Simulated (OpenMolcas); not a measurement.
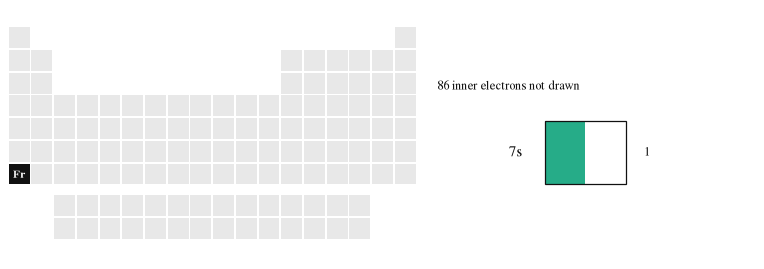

Fig. 1: Left, the place of francium in the periodic table; right, the outer shells of the leading configuration of the lowest level: a box for each of the 2l + 1 orbitals, shaded by the share of the shell that is filled, with the electron count at the right.

**Run report: Fr, multiconfigurational calculation**

Fr. Computed at this level: state-averaged CASSCF, active space 1 electron in the shells 7s 7p, basis ANO-RCC-VQZP, DKH3 scalar Hamiltonian, spin-orbit coupling by RASSI with atomic mean-field integrals (OpenMolcas).

**Output (extracts)**
```
--- SEWARD ---
Basis set label: FR.ANO-RCC...10S9P6D4F2G.

      Electronic valence basis set:
      ------------------
      Associated Effective Charge  87.000000 au
      Associated Actual Charge     87.000000 au
      Nuclear Model: Point charge

      Shell  nPrim  nBasis  Cartesian Spherical Contaminant
         s      28      10        X
         p      25       9        X
         d      17       6                 X
         f      12       4                 X
         g       2       2                 X
Relativistic=R03O02
                  Relativistic Douglas-Kroll-Hess integrals:
                    - DKH order of Hamiltonian: 3
                    - DKH order of Properties : 2
--- RASSCF ---
Wave function specifications:
      -----------------------------

      Number of closed shell electrons          86
      Number of electrons in active shells       1
      Max number of holes in RAS1 space          0
      Max nr of electrons in RAS3 space          0
      Number of inactive orbitals               43
      Number of active orbitals                  4
      Number of secondary orbitals              66
      Spin quantum number                      0.5
      State symmetry                             1
Orbital specifications:
      -----------------------

      Symmetry species                           1   2
                                                ag  au
      Frozen orbitals                            0   0
      Inactive orbitals                         21  22
      Active orbitals                            1   3
      RAS1 orbitals                              0   0
      RAS2 orbitals                              1   3
      RAS3 orbitals                              0   0
      Secondary orbitals                        36  30
      Deleted orbitals                           0   0
      Number of basis functions                 58  55
      Number of CSFs                             1
      Number of root(s) required                 1
      Iter CI   SX   CI       RASSCF       Energy    max ROT     max BLB   max BLB  Level Ln srch  Step   QN
          iter iter root      energy       change     param      element    value   shift minimum  type update
 Nr of preliminary CI iterations:   1
 ###############################################################################
 ###############################################################################
 ###                                                                         ###
 ###                                                                         ###
 ###    WARNING: Problems in orbital optimization.                           ###
 ###                                                                         ###
 ###                                                                         ###
 ###############################################################################
 ###############################################################################
  Warning: In symmetry  2, orbital p=  23 has diagonal density matrix element D(p,p) close to zero. D(p,p)=  0.000000E+00
  Warning: In symmetry  2, orbital p=  24 has diagonal density matrix element D(p,p) close to zero. D(p,p)=  0.000000E+00
        ...
  Warning: In symmetry  2, orbital p=  23 has diagonal density matrix element D(p,p) close to zero. D(p,p)=  0.000000E+00
  Warning: In symmetry  2, orbital p=  24 has diagonal density matrix element D(p,p) close to zero. D(p,p)=  0.000000E+00
  Warning: In symmetry  2, orbital p=  25 has diagonal density matrix element D(p,p) close to zero. D(p,p)=  0.000000E+00
        4   1    3    1  -268.80583023    2.91E-11  -1.39E-07   20  23 2  2.83E-07   0.50   0.00    SX    NO
      Convergence after  4 iterations
        5   1    3    1  -268.80583023    3.64E-12  -1.39E-07   20  23 2  1.35E-07   0.50   0.00    SX    NO
      Natural orbitals and occupation numbers for root  1
      sym 1:   1.000000
      sym 2:   0.000000   0.000000   0.000000
::    RASSCF root number  1 Total energy: -24268.80583023
--- RASSCF ---
Wave function specifications:
      -----------------------------

      Number of closed shell electrons          86
      Number of electrons in active shells       1
      Max number of holes in RAS1 space          0
      Max nr of electrons in RAS3 space          0
      Number of inactive orbitals               43
      Number of active orbitals                  4
      Number of secondary orbitals              66
      Spin quantum number                      0.5
      State symmetry                             2
Orbital specifications:
      -----------------------

      Symmetry species                           1   2
                                                ag  au
      Frozen orbitals                            0   0
      Inactive orbitals                         21  22
      Active orbitals                            1   3
      RAS1 orbitals                              0   0
      RAS2 orbitals                              1   3
      RAS3 orbitals                              0   0
      Secondary orbitals                        36  30
      Deleted orbitals                           0   0
      Number of basis functions                 58  55
      Number of CSFs                             3
      Number of root(s) required                 3
      Iter CI   SX   CI       RASSCF       Energy    max ROT     max BLB   max BLB  Level Ln srch  Step   QN
          iter iter root      energy       change     param      element    value   shift minimum  type update
 Nr of preliminary CI iterations:   1
 ###############################################################################
 ###############################################################################
 ###                                                                         ###
 ###                                                                         ###
 ###    WARNING: Problems in orbital optimization.                           ###
 ###                                                                         ###
 ###                                                                         ###
 ###############################################################################
 ###############################################################################
  Warning: In symmetry  1, orbital p=  22 has diagonal density matrix element D(p,p) close to zero. D(p,p)=  0.000000E+00
      Total energies have been shifted. Add               -24000.00 au
        ...
 ###############################################################################
 ###############################################################################
  Warning: In symmetry  1, orbital p=  22 has diagonal density matrix element D(p,p) close to zero. D(p,p)=  0.000000E+00
        4   1    2    0  -268.75660534   -7.28E-12  -6.13E-08   20  29 2 -1.80E-07   0.50   0.00    SX    NO
      Convergence after  4 iterations
        5   1    2    0  -268.75660534    3.64E-12  -6.13E-08   20  32 2 -1.06E-07   0.50   0.00    SX    NO
      Natural orbitals and occupation numbers for root  1
      sym 1:   0.000000
      sym 2:   0.000000  -0.000000   1.000000
      Natural orbitals and occupation numbers for root  2
      sym 1:   0.000000
      sym 2:   0.000000   1.000000  -0.000000
      Natural orbitals and occupation numbers for root  3
      sym 1:   0.000000
      sym 2:   1.000000   0.000000   0.000000
::    RASSCF root number  1 Total energy: -24268.75660534
::    RASSCF root number  2 Total energy: -24268.75660534
::    RASSCF root number  3 Total energy: -24268.75660534
--- RASSI ---
SPIN-FREE ENERGIES:
  (Shifted by EMIN (a.u.) =     -24268.8058302337)

 SF State       Relative EMIN(au)   Rel lowest level(eV)    D:o, cm**(-1)      L_eff

     1             0.0000000000        0.0000000000              0.0000         0.0
     2             0.0492248944        1.3394776148          10803.6156         1.0
     3             0.0492248944        1.3394776148          10803.6156         1.0
     4             0.0492248944        1.3394776148          10803.6156         1.0
     Dipole printing threshold changed to   1.00000000E+00

++ Dipole transition strengths (spin-free states):
   -----------------------------------------------
     for osc. strength at least  1.00000000E+00

  ( Max oscillator strength is only   0.41543346170843215      )
--
Eigenvalues of complex Hamiltonian:
   -----------------------------------
  (Shifted by EMIN (a.u.) =     -24268.8058302337)

 SO State       Relative EMIN(au)   Rel lowest level(eV)    D:o, cm**(-1)     J-value

     1             0.0000000000        0.0000000000              0.0000         0.4
     2             0.0000000000        0.0000000000              0.0000         0.4
     3             0.0466140225        1.2684321709          10230.5954         0.4
     4             0.0466140225        1.2684321709          10230.5954         0.4
     5             0.0505303304        1.3750003370          11090.1256         1.0
     6             0.0505303304        1.3750003370          11090.1256         1.0
     7             0.0505303304        1.3750003365          11090.1256         1.3
     8             0.0505303304        1.3750003365          11090.1256         1.3
Weights of the five most important spin-orbit-free states for each spin-orbit state.

 SO State  Total energy (au)           Spin-free states, spin, and weights
 -------------------------------------------------------------------------------------------------------
    1         0.000000       1 0.5  1.0000    4 0.5  0.0000    3 0.5  0.0000    2 0.5  0.0000
    2         0.000000       1 0.5  1.0000    4 0.5  0.0000    3 0.5  0.0000    2 0.5  0.0000
    3         0.046614       4 0.5  0.3333    3 0.5  0.3333    2 0.5  0.3333    1 0.5  0.0000
    4         0.046614       4 0.5  0.3333    3 0.5  0.3333    2 0.5  0.3333    1 0.5  0.0000
    5         0.050530       4 0.5  0.6667    3 0.5  0.1667    2 0.5  0.1667    1 0.5  0.0000
    6         0.050530       4 0.5  0.6667    3 0.5  0.1667    2 0.5  0.1667    1 0.5  0.0000
    7         0.050530       3 0.5  0.5000    2 0.5  0.5000    4 0.5  0.0000    1 0.5  0.0000
    8         0.050530       3 0.5  0.5000    2 0.5  0.5000    4 0.5  0.0000    1 0.5  0.0000
 -------------------------------------------------------------------------------------------------------
```

**Spin-orbit levels, grouped by J and assigned**

| Configuration | Level | E (eV) | LS purity (%) | Landé g |
| --- | --- | --- | --- | --- |
| 7s | ²S₁/₂ | 0 | 100 | 2.002 |
| 7p | ²P°₁/₂ | 1.268 | 100 | 0.666 |
| 7p | ²P°₃/₂ | 1.375 | 100 | 1.334 |

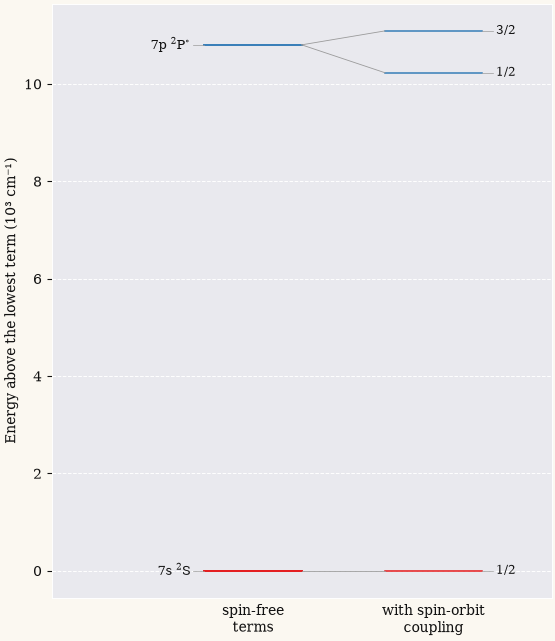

Fig. 2: Terms of neutral francium without and with spin-orbit coupling; numbers at the right are J. 7s ²S (at 0) gives the one level J = 1/2; 7p ²P° (at 10,800 cm⁻¹) splits over 860 cm⁻¹ into J = 1/2, 3/2 from the bottom up (normal). The ground level lies 0 below the lowest term.

**The input**
```
&GATEWAY
Coord
1

Fr 0.0 0.0 0.0
Basis=ANO-RCC-VQZP
Group=XYZ
NoMove
AngMom=0.0 0.0 0.0
AMFI
&SEWARD
Relativistic=R03O02
&RASSCF
FileOrb=start.orb
Symmetry=1
Spin=2
nActEl=1 0 0
Inactive=21 22
Ras2=1 3
CIRoot=1 1 1
SDav=1
CIMx=300
Iter=120 100
PrWF=0.3
OrbListing=Nothing
MaxOrb=0
Atom
>>> COPY $Project.JobIph JOB001
&RASSCF
FileOrb=start.orb
Symmetry=2
Spin=2
nActEl=1 0 0
Inactive=21 22
Ras2=1 3
CIRoot=3 3 1
SDav=3
CIMx=300
Iter=120 100
PrWF=0.3
OrbListing=Nothing
MaxOrb=0
Atom
>>> COPY $Project.JobIph JOB002
&RASSI
NrOfJobIphs=2 1 3
1
1 2 3
IphNames
JOB001
JOB002
EJob
SpinOrbit
DIPRint=1.0
SOCoupling=1000.0
Subsets=2
MEES
Property=10
'ANGMOM' 1 'ANGMOM' 2 'ANGMOM' 3 'MLTPL  1' 1 'MLTPL  1' 2 'MLTPL  1' 3
'AMFI' 1 'AMFI' 2 'AMFI' 3 'MLTPL  2' 6
SOProperty=3
'ANGMOM' 1 'ANGMOM' 2 'ANGMOM' 3
```

The file start.orb holds starting orbitals from an earlier step. A driver script formed the levels outside the program, from RASSI's spin-orbit matrix and the active-space energies, averaged over the components of each term or state.

Run as:
```bash
OMP_NUM_THREADS=1 MOLCAS_MEM=2252 MOLCAS_PROJECT=a pymolcas a.inp > a.log  # once for each step of the input, in one work folder
```

**Summary**

```
                                 quantity                                                                 value
                                  outcome                                                             converged
                             lowest level                                                              7s ²S₁/₂
                      first excited level                             7p ²P°₁/₂, 10,231 cm⁻¹ (measured: 12,237)
      energy of the lowest spin-free term                                                  −24268.80583 hartree
    energy of the lowest spin-orbit level                                                  −24268.80583 hartree
largest spread among components of a term                                                              0.0 cm⁻¹
                                 hardware  1 thread of Arm Neoverse V1, 24 GiB of memory available, shared host
                                wall time                                                                  16 s
```

**Notes**

Against measured levels the run misses widely: 7p1 2P* J = 3/2 comes out at 11,090 cm⁻¹ where 13,924 cm⁻¹ is measured.
